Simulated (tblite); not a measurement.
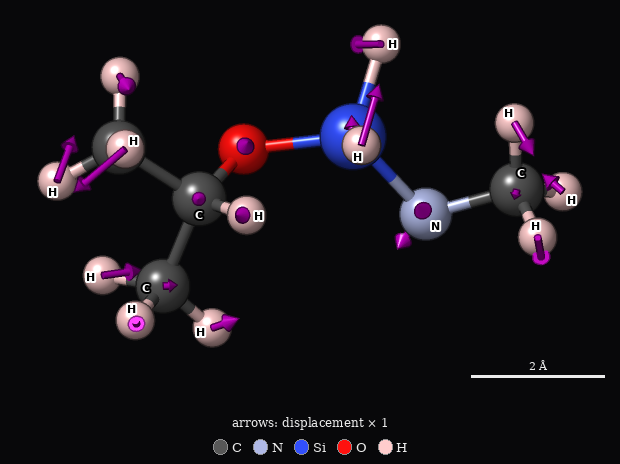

This is a relaxation of C₄H₁₃NOSi. The starting structure is drawn; purple arrows show the displacements, at their true length. The two geometries are superimposed by the best rigid fit.

Style: ball-and-stick. Shown at a tilt.

These are results of GFN2-xTB geometry optimisation, gas phase (tblite 0.8.0), not measurements. 

Which element moves most?

Hydrogen: up to 1.09 Å, against 0.40 Å for nitrogen.

What did the optimiser do to the structure, and how much energy did it gain?

The atom that moves furthest after the best rigid fit is an H atom (1.09 Å). Largest moves by element: H 1.09 Å, N 0.40 Å, O 0.39 Å, Si 0.35 Å, C 0.23 Å. Some distances before and after: O–Si 1.737 → 1.614 Å, C–H 1.128 → 1.086 Å, N–Si 1.759 → 1.723 Å, C–N 1.477 → 1.443 Å. Among the angles between lasting bonds that change: Si–O–C 108.1° → 130.3°, C–N–Si 107.1° → 122.6°, O–Si–H 108.4° → 98.1°. Among other motions, groups turn about C–C by about 50°, O–Si by about 30°. Over 168 geometry steps the energy falls by 1.269 eV.

Timing: the GFN2-xTB geometry optimisation behind this (20 atoms in its input) needed 2.1 s (wall time) on one thread of Arm Neoverse N1, with a peak memory of 0.18 GiB. The host was shared with other jobs.
